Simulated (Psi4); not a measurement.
C$_{4}$H$_{6}$F$_{8}$O$_{3}$Ru: field calculation (part 1 of 2)

System: C$_{4}$H$_{6}$F$_{8}$O$_{3}$Ru.
Method: M08-HX/def2-TZVPPD, RKS, core potentials def2, in an applied electric field (Psi4 1.11).

The geometry comes from this level: GFN2-xTB.

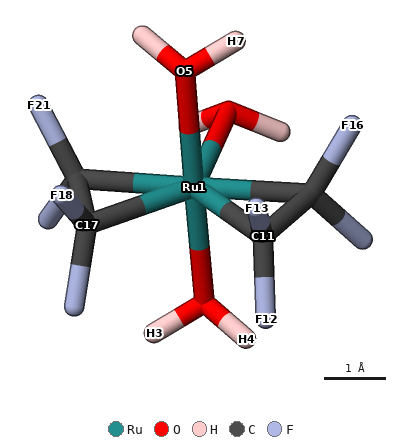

Fig. 1: The input geometry (stick view, seen at a tilt; atoms are numbered from 1 in the order of the input). Sticks mark near contacts. Bond lengths as drawn: C–C 1.44 Å, C–F 1.34 to 1.37 Å, C–Ru 1.99 to 2.00 Å, H–O 0.96 to 0.97 Å and O–Ru 2.22 to 2.40 Å.

### Results in brief

- outcome: converged
- total energy: −1275.313710 hartree
- basis functions: 746
- HOMO: −7.83 eV
- LUMO: −1.62 eV
- dipole moment: 4.99 D
- hardware: 1 thread of Intel Xeon (Sapphire Rapids), 192 GiB of memory available, shared host
- wall time: 16 min
- peak memory: 2.7 GiB

### Input file (calc.inp)
```
memory 3300 mb

molecule {
  0 1
  Ru
  O 1 2.259681
  H 2 0.96933 1 111.30655
  H 2 0.969203 3 106.76888 1 121.69184
  O 1 2.215293 3 161.90888 2 174.45578
  H 5 0.967767 1 113.17404 3 -52.8583
  H 5 0.967746 6 108.57057 1 126.41468
  O 1 2.400911 5 88.97243 7 -61.08881
  H 8 0.963771 1 105.85347 5 -123.16405
  H 8 0.963788 9 107.34706 1 112.76414
  C 1 2.002782 5 91.06896 7 70.79526
  F 11 1.361972 1 115.27656 5 159.93822
  F 11 1.342063 12 109.76238 4 167.63355
  C 11 1.435887 13 120.81971 12 -142.49445
  F 14 1.37233 11 117.74668 13 134.4154
  F 14 1.368235 15 108.31467 11 137.5142
  C 1 2.002642 14 138.26302 16 -111.00636
  F 17 1.342282 1 119.47833 14 65.04945
  F 17 1.36186 18 109.76037 1 136.47096
  C 17 1.436012 18 120.78464 19 142.47921
  F 20 1.368467 17 118.19389 18 -1.12432
  F 20 1.372108 21 108.31782 6 -153.58372
  symmetry c1
  no_reorient
  no_com
}

set basis def2-TZVPPD
set reference rks
set scf_type df
set perturb_h true
set perturb_with dipole
set perturb_dipole [0.001, 0.0, 0.0]

energy('m08-hx')
print_variables()
```

Launch command:
```bash
psi4 -n 1 calc.inp calc.out
```

### What the program printed
```
Psi4 1.11 release

   => Loading Basis Set <=

    Name: DEF2-TZVPPD
    Role: ORBITAL
    Keyword: BASIS

    !!!  WARNING: ECP capability is in beta. Please check occupations closely.  !!!

         ---------------------------------------------------------
                                   SCF
                              RKS Reference
                        1 Threads,   3147 MiB Core
         ---------------------------------------------------------

  ==> Geometry <==

    Molecular point group: c1
    Full point group: C1

    Geometry (in Angstrom), charge = 0, multiplicity = 1:

       Center              X                  Y                   Z               Mass
    ------------   -----------------  -----------------  -----------------  -----------------
         RU           0.271817685535     0.162913865890    -0.010332374815   101.904344100000
         O            0.271817685535     0.162913865890     2.249348625185    15.994914619570
         H            0.271817685535    -0.740162132922     2.601562181526     1.007825032230
         H           -0.517795057400     0.600571759952     2.601941505388     1.007825032230
         O            0.338279677891     0.203920498878    -2.224248438145    15.994914619570
         H            1.104925964850    -0.259115105809    -2.590887860156     1.007825032230
         H            0.316844412555     1.100501027834    -2.587863901254     1.007825032230
         O            2.329305531562     1.399598055157     0.031256197985    15.994914619570
         H            2.947326752319     0.865328930150     0.542588588119     1.007825032230
         H            2.147863345700     2.196682313486     0.541768418462     1.007825032230
         C           -1.642441879372     0.751693871142    -0.019506419874    12.000000000000
         F           -2.336471795432     0.491219078117     1.123053463282    18.998403162730
         F           -2.410488169319     0.486040619688    -1.087526242939    18.998403162730
         C           -0.744507331656     1.872178152435    -0.019519165340    12.000000000000
         F           -0.722968024427     2.673680427566     1.094222182596    18.998403162730
         F           -0.710111904127     2.674462467262    -1.127320522972    18.998403162730
         C           -0.110237028221    -1.802925432491    -0.019553481121    12.000000000000
         F           -0.706560917891    -2.354915581704    -1.087928724800    18.998403162730
         F           -0.666281874000    -2.293490008178     1.122735092823    18.998403162730
         C            1.301234213363    -1.538580227921    -0.020559038577    12.000000000000
         F            2.023311974578    -1.886103393032    -1.129853087312    18.998403162730
         F            2.019616207407    -1.898292905516     1.091742388139    18.998403162730

  Running in c1 symmetry.

  Rotational constants: A =      0.02008  B =      0.01328  C =      0.01239 [cm^-1]
  Rotational constants: A =    601.84515  B =    398.21343  C =    371.54808 [MHz]
  Nuclear repulsion = 1669.204750467763915

  Charge       = 0
  Multiplicity = 1
  Electrons    = 142
  Nalpha       = 71
  Nbeta        = 71

  ==> Algorithm <==

  SCF Algorithm Type is DF.
  DIIS enabled.
  MOM disabled.
  Fractional occupation disabled.
  Guess Type is SAD.
  Energy threshold   = 1.00e-06
  Density threshold  = 1.00e-06
  Integral threshold = 1.00e-12

  ==> Primary Basis <==

  Basis Set: DEF2-TZVPPD
    Blend: DEF2-TZVPPD
    Number of shells: 264
    Number of basis functions: 746
    Number of Cartesian functions: 857
    Spherical Harmonics?: true
    Max angular momentum: 4

  Core potential: DEF2-TZVPPD
    Number of shells: 4
    Number of ECP primitives: 14
    Number of ECP core electrons: 28
    Max angular momentum: 3

  ==> DFT Potential <==

   => LibXC <=

    Version 7.1.2

   => Composite Functional: M08-HX <=

    Deriv               =              1
    GGA                 =           TRUE
    Meta                =           TRUE

    Exchange Hybrid     =           TRUE
    MP2 Hybrid          =          FALSE

   => Exchange Functionals <=

    1.0000   XC_HYB_MGGA_X_M08_HX

   => Exact (HF) Exchange <=

    0.5223               HF

   => Correlation Functionals <=

    1.0000   XC_MGGA_C_M08_HX

   => LibXC Density Thresholds  <==

    XC_MGGA_C_M08_HX:  1.00E-15
    XC_HYB_MGGA_X_M08_HX:  1.00E-15

   => Molecular Quadrature <=

    Radial Scheme          =       TREUTLER
    Pruning Scheme         =           NONE
    Nuclear Scheme         =       TREUTLER

    Blocking Scheme        =         OCTREE
    BS radius alpha        =              1
    Pruning alpha          =              1
    Radial Points          =             75
    Spherical Points       =            302
    Total Points           =         460199
    Total Blocks           =           3397
    Max Points             =            256
    Max Functions          =            600
    Weights Tolerance      =       1.00E-15

   => Loading Basis Set <=

    Name: (DEF2-TZVPPD AUX)
    Role: JKFIT
    Keyword: DF_BASIS_SCF

  ==> Integral Setup <==

  ==> DiskDFJK: Density-Fitted J/K Matrices <==

    J tasked:                  Yes
    K tasked:                  Yes
    wK tasked:                  No
    Integrals threads:           1
    Memory [MiB]:             2124
    Algorithm:                Disk
    Integral Cache:           NONE
    Schwarz Cutoff:          1E-12
    Fitting Condition:       1E-10

   => Auxiliary Basis Set <=

  Basis Set: (DEF2-TZVPPD AUX)
    Blend: DEF2-UNIVERSAL-JKFIT
    Number of shells: 460
    Number of basis functions: 1510
    Number of Cartesian functions: 1883
    Spherical Harmonics?: true
    Max angular momentum: 6

  Cached 1.6% of DFT collocation blocks in 0.221 [GiB].

  Perturbing V by 0.001000 mu(x).
  Minimum eigenvalue in the overlap matrix is 1.2503150484E-06.
  Reciprocal condition number of the overlap matrix is 7.1841466456E-08.
    Using symmetric orthogonalization.

  ==> Pre-Iterations <==

  SCF Guess: Superposition of Atomic Densities via on-the-fly atomic UHF (no occupation information).

   -------------------------
    Irrep   Nso     Nmo
   -------------------------
     A        746     746
   -------------------------
    Total     746     746
   -------------------------

  ==> Iterations <==

                           Total Energy        Delta E     RMS |[F,P]|

   @DF-RKS iter SAD: -1274.17703442742754   -1.27418e+03   0.00000e+00
   @DF-RKS iter   1: -1274.50766533268938   -3.30631e-01   2.01606e-03 ADIIS/DIIS
   @DF-RKS iter   2: -1272.33057526286916    2.17709e+00   3.90672e-03 ADIIS/DIIS
   @DF-RKS iter   3: -1275.22260445817528   -2.89203e+00   6.68924e-04 ADIIS/DIIS
   @DF-RKS iter   4: -1275.29156374546892   -6.89593e-02   3.19740e-04 ADIIS/DIIS
   @DF-RKS iter   5: -1275.31265958218114   -2.10958e-02   5.61708e-05 DIIS
   @DF-RKS iter   6: -1275.31350377379204   -8.44192e-04   2.01712e-05 DIIS
   @DF-RKS iter   7: -1275.31365658865593   -1.52815e-04   1.03371e-05 DIIS
   @DF-RKS iter   8: -1275.31369793382964   -4.13452e-05   3.26498e-06 DIIS
   @DF-RKS iter   9: -1275.31370597399609   -8.04017e-06   1.84599e-06 DIIS
   @DF-RKS iter  10: -1275.31370819372137   -2.21973e-06   9.79492e-07 DIIS
   @DF-RKS iter  11: -1275.31370921917915   -1.02546e-06   4.12313e-07 DIIS
   @DF-RKS iter  12: -1275.31370955423290   -3.35054e-07   2.39788e-07 DIIS
  Energy and wave function converged.

  ==> Post-Iterations <==

   Electrons on quadrature grid:
      Ntotal   =  141.9998382383 ; deviation = -1.618e-04

    Orbital Energies [Eh]
    ---------------------

    Doubly Occupied:

       1A    -25.246137     2A    -25.244062     3A    -25.243595
       4A    -25.243571     5A    -25.241817     6A    -25.241700
       7A    -25.239264     8A    -25.237504     9A    -19.686764
      10A    -19.686322    11A    -19.684684    12A    -10.690393
      13A    -10.689307    14A    -10.671352    15A    -10.670055
      16A     -3.209978    17A     -2.030371    18A     -2.011807
      19A     -2.009482    20A     -1.396028    21A     -1.393529
      22A     -1.380145    23A     -1.377873    24A     -1.336832
      25A     -1.334639    26A     -1.326827    27A     -1.324570
      28A     -1.197969    29A     -1.195915    30A     -1.194480
      31A     -0.888906    32A     -0.870022    33A     -0.733702
      34A     -0.731238    35A     -0.692487    36A     -0.689449
      37A     -0.685186    38A     -0.677137    39A     -0.663467
      40A     -0.661548    41A     -0.659008    42A     -0.638702
      43A     -0.618815    44A     -0.616241    45A     -0.611276
      46A     -0.597726    47A     -0.587682    48A     -0.574340
      49A     -0.558155    50A     -0.554607    51A     -0.553188
      52A     -0.552274    53A     -0.542794    54A     -0.540516
      55A     -0.533209    56A     -0.527409    57A     -0.523477
      58A     -0.519053    59A     -0.516586    60A     -0.513112
      61A     -0.505602    62A     -0.501957    63A     -0.485540
      64A     -0.478971    65A     -0.471856    66A     -0.371894
      67A     -0.365627    68A     -0.342096    69A     -0.328805
      70A     -0.316513    71A     -0.287645

    Virtual:

      72A     -0.059354    73A     -0.034071    74A     -0.028968
      75A     -0.010273    76A      0.003159    77A      0.014725
      78A      0.019361    79A      0.021052    80A      0.022373
      81A      0.028298    82A      0.039228    83A      0.049292
      84A      0.049924    85A      0.057359    86A      0.059534
      87A      0.061741    88A      0.065743    89A      0.070598
      90A      0.083743    91A      0.088838    92A      0.093771
      93A      0.102061    94A      0.102874    95A      0.105524
      96A      0.112208    97A      0.113601    98A      0.117987
      99A      0.120446   100A      0.122482   101A      0.125495
     102A      0.129463   103A      0.140940   104A      0.142927
     105A      0.152063   106A      0.153479   107A      0.154666
     108A      0.168571   109A      0.169680   110A      0.175526
     111A      0.177542   112A      0.179782   113A      0.181067
     114A      0.187184   115A      0.197879   116A      0.202029
     117A      0.215376   118A      0.218604   119A      0.220387
     120A      0.221541   121A      0.224650   122A      0.230317
     123A      0.235679   124A      0.236059   125A      0.245407
     126A      0.248454   127A      0.252994   128A      0.255328
     129A      0.256340   130A      0.261154   131A      0.265999
     132A      0.268985   133A      0.274429   134A      0.276788
     135A      0.279705   136A      0.288865   137A      0.289656
     138A      0.293713   139A      0.305617   140A      0.306709
     141A      0.310465   142A      0.311895   143A      0.317975
     144A      0.322223   145A      0.326195   146A      0.328684
     147A      0.330172   148A      0.335083   149A      0.336578
     150A      0.345896   151A      0.346880   152A      0.352453
     153A      0.354375   154A      0.358491   155A      0.361273
     156A      0.362393   157A      0.368379   158A      0.377725
     159A      0.381299   160A      0.388958   161A      0.394766
     162A      0.397396   163A      0.405292   164A      0.407136
     165A      0.411674   166A      0.414489   167A      0.415822
     168A      0.420875   169A      0.423648   170A      0.426685
     171A      0.434209   172A      0.436037   173A      0.439525
     174A      0.445936   175A      0.447286   176A      0.454773
     177A      0.455210   178A      0.463790   179A      0.468745
     180A      0.477014   181A      0.481359   182A      0.486771
     183A      0.494973   184A      0.495825   185A      0.516515
     186A      0.520053   187A      0.526497   188A      0.527835
     189A      0.538767   190A      0.541092   191A      0.551635
     192A      0.565880   193A      0.569244   194A      0.576381
     195A      0.577465   196A      0.585855   197A      0.588628
     198A      0.596041   199A      0.597359   200A      0.609824
     201A      0.618176   202A      0.619544   203A      0.630762
     204A      0.638706   205A      0.641138   206A      0.650429
     207A      0.653905   208A      0.654573   209A      0.669835
     210A      0.673270   211A      0.676552   212A      0.687183
     213A      0.698386   214A      0.705226   215A      0.706061
     216A      0.715066   217A      0.719123   218A      0.721852
     219A      0.733358   220A      0.734591   221A      0.739991
     222A      0.757837   223A      0.758050   224A      0.759412
     225A      0.763191   226A      0.770061   227A      0.776791
     228A      0.787463   229A      0.790813   230A      0.794164
     231A      0.802032   232A      0.808197   233A      0.811686
     234A      0.814734   235A      0.820937   236A      0.832232
     237A      0.833928   238A      0.837722   239A      0.844467
     240A      0.855433   241A      0.858882   242A      0.868241
     243A      0.871562   244A      0.875642   245A      0.884412
     246A      0.887248   247A      0.889369   248A      0.897345
     249A      0.901034   250A      0.907139   251A      0.914544
     252A      0.915649   253A      0.920044   254A      0.932992
     255A      0.936376   256A      0.939222   257A      0.943933
     258A      0.961236   259A      0.968194   260A      0.969479
     261A      0.988455   262A      0.991564   263A      0.994520
     264A      0.999772   265A      1.002935   266A      1.006822
     267A      1.022423   268A      1.025911   269A      1.027323
     270A      1.046054   271A      1.055052   272A      1.057881
     273A      1.068334   274A      1.072176   275A      1.078554
```
